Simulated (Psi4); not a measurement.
# UBHLYP/def2-TZVP (core potential) run of SnH3 (SMILES [SnH3])

What is the vertical doublet–quartet gap of SnH3 at UBHLYP/def2-TZVP (core potential)? 

The results are computed with Psi4 1.11.

1 further run of the same task is left out (set aside as unsound or not needed).

## Step 1: The structure to begin with

SnH3 has 4 atoms, charge 0, and is taken as a doublet. As SMILES, `[SnH3]`. The shape is that of a PBE0-D4/def2-TZVP optimisation.

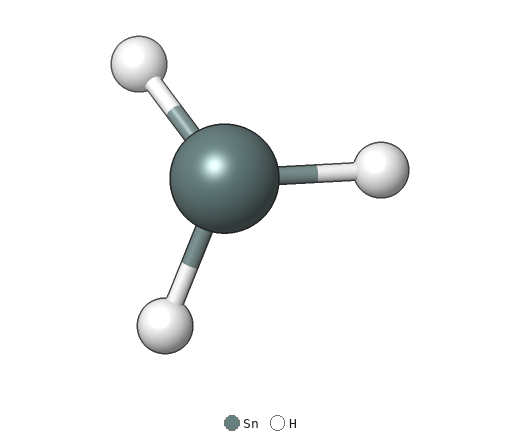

Viewed from a chosen angle; tin teal, hydrogen white.

## Step 2: Energy and forces at UBHLYP/def2-TZVP (core potential)

File calc.inp:

```
memory 1600 MB

molecule geom {
  0 2
  Sn     0.280200    -0.211600    -0.271700
  H      1.055200     0.011000     1.241700
  H     -1.125000    -1.172200    -0.064000
  H     -0.154900     1.312500    -0.926300
  units angstrom
  symmetry c1
}

set basis def2-TZVP
set reference uks
set puream true
set e_convergence 1e-09
set d_convergence 1e-08
set scf_type pk
set dft_radial_points 99
set dft_spherical_points 590
set maxiter 200

gradient("bhhlyp")
```

Launch:

```sh
psi4 -n 1 calc.inp calc.out
```

calc.out (excerpt; [...] marks lines left out):

```text
[...]
    !!!  WARNING: ECP capability is in beta. Please check occupations closely.  !!!
[...]
  Running in c1 symmetry.
[...]
  Nuclear repulsion =   20.933398960836097
[...]
  Multiplicity = 2
[...]
  Nalpha       = 13
  Nbeta        = 12
[...]
    Number of basis functions: 68
[...]
 WARNING: Atomic UHF is not converging! Try casting from a smaller basis or call Rob at CCMST.
   -------------------------
[...]
   @UKS iter   1:  -215.85868984952774   -1.27512e+00   7.33370e-03 DIIS/ADIIS
[...]
   @UKS iter  11:  -215.96829122311158   -9.00968e-12   6.66141e-09 DIIS
[...]
   @S^2 Observed:                7.517563638E-01
[...]
    Orbital Energies [Eh]
    ---------------------
    Alpha Occupied:
       1A     -5.395002     2A     -3.681158     3A     -3.674932
       4A     -3.674932     5A     -1.142448     6A     -1.142447
       7A     -1.141775     8A     -1.136540     9A     -1.136539
      10A     -0.583546    11A     -0.384443    12A     -0.384440
      13A     -0.255617
    Alpha Virtual:
      14A      0.048615    15A      0.048617    16A      0.049870
      17A      0.123638    18A      0.123639    19A      0.123810
      20A      0.179609    21A      0.194612    22A      0.194612
      23A      0.302366    24A      0.327909    25A      0.327909
[...]
  @UKS Final Energy:  -215.96829122311158
   => Energetics <=
    Nuclear Repulsion Energy =             20.9333989608360973
    One-Electron Energy =                -419.6081776475250535
    Two-Electron Energy =                 192.6989748035891807
    DFT Exchange-Correlation Energy =      -9.9924873400117953
    Empirical Dispersion Energy =           0.0000000000000000
    VV10 Nonlocal Energy =                  0.0000000000000000
    Total Energy =                       -215.9682912231115779
[...]
 Multipole Moments:
 ------------------------------------------------------------------------------------
     Multipole            Electronic (a.u.)      Nuclear  (a.u.)        Total (a.u.)
 ------------------------------------------------------------------------------------
 L = 1.  Multiply by 2.5417464519 to convert [e a0] to [Debye]
 Dipole X            :          1.6941652           -1.6005023            0.0936629
 Dipole Y            :         -1.2501853            1.1810334           -0.0691519
 Dipole Z            :         -1.6960723            1.6023052           -0.0937671
 Magnitude           :                                                    0.1494891
[...]
  -Total Gradient:
     Atom            X                  Y                   Z
    ------   -----------------  -----------------  -----------------
       1        0.000608786342    -0.000462988908    -0.000607396799
       2        0.000984075682     0.000108179828     0.001420585067
       3       -0.001301417055    -0.001131736533     0.000048311870
       4       -0.000290282639     0.001485699161    -0.000861850683
[...]
```

Wall time 9.3 s (1 thread of Intel Xeon 6975P-C (Granite Rapids), shared host); peak memory 0.66 GiB.

## Step 3: The quartet, same level

File job.json:

```json
{
 "schema_name": "qcschema_input",
 "schema_version": 1,
 "molecule": {
  "schema_name": "qcschema_molecule",
  "schema_version": 2,
  "symbols": ["Sn", "H", "H", "H"],
  "geometry": [0.52950126, -0.39986605, -0.51343859, 1.99403901, 0.02078699, 2.34647293, -2.12594189, -2.21513696, -0.12094247, -0.29271858, 2.48026554, -1.75045331],
  "molecular_charge": 0,
  "molecular_multiplicity": 4,
  "fix_symmetry": "c1",
  "fix_com": true,
  "fix_orientation": true
 },
 "driver": "gradient",
 "model": {
  "method": "bhhlyp",
  "basis": "def2-TZVP"
 },
 "keywords": {
  "reference": "uks",
  "puream": true,
  "e_convergence": 1e-09,
  "d_convergence": 1e-08,
  "scf_type": "pk",
  "dft_radial_points": 99,
  "dft_spherical_points": 590,
  "maxiter": 200
 }
}
```

Launch:

```sh
psi4 --qcschema job.json -n 1 --memory 1600MB
```

stdout (excerpt; [...] marks lines left out):

```text
[...]
    !!!  WARNING: ECP capability is in beta. Please check occupations closely.  !!!
[...]
  Running in c1 symmetry.
[...]
  Nuclear repulsion =   20.933398958520826
[...]
  Multiplicity = 4
[...]
  Nalpha       = 14
  Nbeta        = 11
[...]
    Number of basis functions: 68
[...]
 WARNING: Atomic UHF is not converging! Try casting from a smaller basis or call Rob at CCMST.
   -------------------------
[...]
   @UKS iter   1:  -215.56118074880104   -9.78579e-01   7.78906e-03 DIIS/ADIIS
[...]
   @UKS iter  23:  -215.70011407090703   -1.04023e-11   9.10540e-09 DIIS
[...]
   @S^2 Observed:                3.759700128E+00
[...]
  @UKS Final Energy:  -215.70011407090703
   => Energetics <=
    Nuclear Repulsion Energy =             20.9333989585208258
    One-Electron Energy =                -418.9144088766009304
    Two-Electron Energy =                 192.2571396744647529
    DFT Exchange-Correlation Energy =      -9.9762438272917109
    Empirical Dispersion Energy =           0.0000000000000000
    VV10 Nonlocal Energy =                  0.0000000000000000
    Total Energy =                       -215.7001140709070341
[...]
 Multipole Moments:
 ------------------------------------------------------------------------------------
     Multipole            Electronic (a.u.)      Nuclear  (a.u.)        Total (a.u.)
 ------------------------------------------------------------------------------------
 L = 1.  Multiply by 2.5417464519 to convert [e a0] to [Debye]
 Dipole X            :        -11.1724642           11.2244063            0.0519421
 Dipole Y            :          8.8761202           -8.5111375            0.3649827
 Dipole Z            :         10.4031355          -10.8205718           -0.4174363
 Magnitude           :                                                    0.5569232
[...]
  -Total Gradient:
     Atom            X                  Y                   Z
    ------   -----------------  -----------------  -----------------
       1       -0.018280304181     0.092785365928    -0.053555801417
       2       -0.016729324841     0.001981242055    -0.009355273608
       3        0.008985285178     0.015933527563     0.006047609321
       4        0.026025346384    -0.110700307450     0.056862493967
[...]
```

The result, in JSON:

```text
{
 "driver": "gradient",
 "model": {
  "method": "bhhlyp",
  "basis": "def2-TZVP"
 },
 "success": true,
 "return_result": [-0.0182803041811972, 0.09278536592768682, -0.05355580141696173, -0.016729324840987575, 0.001981242055220673, -0.009355273608210014, 0.008985285178051222, 0.01593352756262313, 0.006047609321472063, 0.02602534638399443, -0.11070030745036027, 0.056862493967099116],
 "properties": {
  "calcinfo_nbasis": 68,
  "calcinfo_nmo": 68,
  "calcinfo_nalpha": 14,
  "calcinfo_nbeta": 11,
  "calcinfo_natom": 4,
  "nuclear_repulsion_energy": 20.933398958520826,
  "return_energy": -215.70011407090703,
  "return_gradient": [-0.0182803041811972, 0.09278536592768682, -0.05355580141696173, -0.016729324840987575, 0.001981242055220673, -0.009355273608210014, 0.008985285178051222, 0.01593352756262313, 0.006047609321472063, 0.02602534638399443, -0.11070030745036027, 0.056862493967099116],
  "scf_one_electron_energy": -418.91440887660093,
  "scf_two_electron_energy": 192.25713967446475,
  "scf_xc_energy": -9.97624382729171,
  "scf_dipole_moment": [0.05194205230876747, 0.3649826719146638, -0.4174363467728277],
  "scf_total_energy": -215.70011407090703,
  "scf_total_gradient": [-0.0182803041811972, 0.09278536592768682, -0.05355580141696173, -0.016729324840987575, 0.001981242055220673, -0.009355273608210014, 0.008985285178051222, 0.01593352756262313, 0.006047609321472063, 0.02602534638399443, -0.11070030745036027, 0.056862493967099116],
  "scf_iterations": 23
 }
}
```

Run time: 14 s. Hardware: 1 thread of Intel Xeon 6975P-C (Granite Rapids), shared host; peak memory 0.67 GiB.

## Step 4: Outcome

At UBHLYP/def2-TZVP (core potential):

| quantity | value |
| --- | --- |
| doublet: total energy | -215.96829 Eh |
| doublet: dipole moment | 0.38 D |
| doublet: HOMO energy (highest over α and β) | -6.96 eV |
| doublet: LUMO energy (lowest over α and β) | -2.33 eV |
| doublet: ⟨S²⟩ | 0.752 |
| doublet: largest force on an atom | 0.090 eV/Å |
| quartet: total energy | -215.70011 Eh |
| quartet: dipole moment | 1.42 D |
| quartet: HOMO energy (highest over α and β) | -2.87 eV |
| quartet: ⟨S²⟩ | 3.760 |
| quartet: largest force on an atom | 6.538 eV/Å |
| vertical energy of the quartet above the doublet | 7.297 eV |

**Reading.** At this shape the quartet lies 7.30 eV (168 kcal/mol) above the doublet.
